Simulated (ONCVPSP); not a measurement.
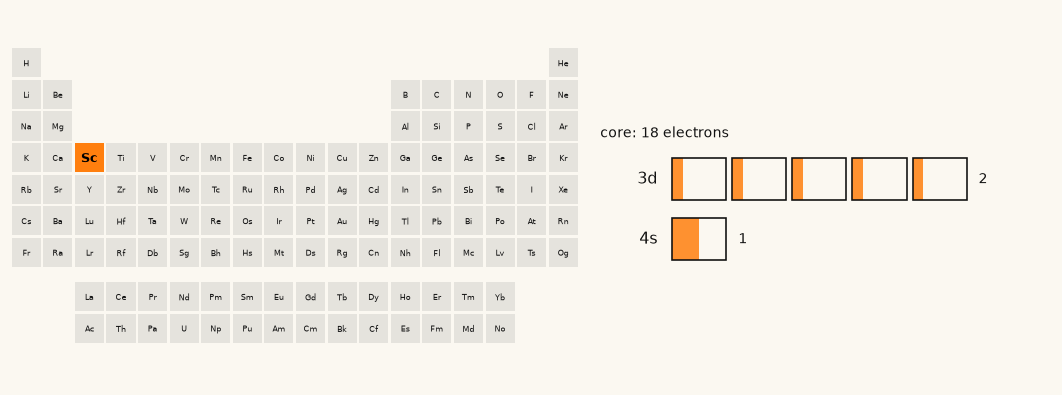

Left, the place of scandium in the periodic table; right, the valence shells of the reference configuration: a box for each of the 2l + 1 orbitals, shaded by the share of the shell that is filled, with the electron count at the right. The shells are those of the unaltered input.

## Pseudopotential generation for Sc

System: scandium (Sc, Z = 21), core [Ar], reference valence 3d2 4s1, valence charge 3. (This line and the method describe the unaltered input from which the odd one was made.)
Method: ONCV potential, Wu-Cohen, non-relativistic, made with ONCVPSP 4.0.1.

## Input file
```
# ATOM AND REFERENCE CONFIGURATION
# atsym  z   nc   nv     iexc    psfile
  Sc 21.00    5    2  -118130      upf
#
#   n    l    f
    1    0    2.00
    2    0    2.00
    2    1    6.00
    3    0    2.00
    3    1    6.00
    3    2    2.00
    4    0    1.00
#
# PSEUDOPOTENTIAL AND OPTIMIZATION
# lmax
    2
#
#   l,   rc,      ep,       ncon, nbas, qcut
    0    3.60    0.00    5    8    2.20
    1    2.95    0.26    4    7    2.40
    2    1.45    0.00    5    9    7.70
#
# LOCAL POTENTIAL
# lloc, lpopt,  rc(5),   dvloc0
    2    5    1.45    0.00
#
# VANDERBILT-KLEINMAN-BYLANDER PROJECTORs
# l, nproj, debl
    0    1    0.40
    1    2    2.20
    2    0    3.10
#
# MODEL CORE CHARGE
# icmod, fcfact, rcfact
    1    0.25    0.00
#
# LOG DERIVATIVE ANALYSIS
# epsh1, epsh2, depsh
    5.00   -2.00    0.02
#
# OUTPUT GRID
# rlmax, drl
    6.00    0.01
#
# TEST CONFIGURATIONS
# ncnf
    4
# nvcnf
#   n    l    f
    2
    3    2    1.00
    4    0    2.00
#
    2
    3    2    1.00
    4    0    1.00
#
    2
    3    2    1.00
    4    0    0.00
#
    3
    3    2    1.00
    4    0    0.00
    4    1    1.00
#
```

The log's header says scalar-relativistic, as this program prints it for non-relativistic runs too.

Launched with:
```bash
oncvpspnr.x < Sc.dat > Sc.out
```

## The program's output (extracts)
```
ONCVPSP  (Optimized Norm-Conservinng Vanderbilt PSeudopotential)
scalar-relativistic version 4.0.1

ONCVPSP  (Optimized Norm-Conservinng Vanderbilt PSeudopotential)
scalar-relativistic version 4.0.1 03/01/2019

While it is not required under the terms of the GNU GPL, it is
suggested that you cite D. R. Hamann, Phys. Rev. B 88, 085117 (2013)
in any publication utilizing these pseudopotentials.

test_data: must have epsh2 > epsh1
ERROR: test_data found   1 ERROR; stopping
```

## Outcome

```tsv
quantity	value
outcome	refused by the program
hardware	1 CPU thread, shared host
```

## Diagnosis

The input is odd on purpose: epsh1 and epsh2 swapped. The generator stopped with the message “test_data: must have epsh2 > epsh1”.

Cost: the ONCVPSP run behind this lasted 0.01 s of wall time on one thread (processor not recorded).
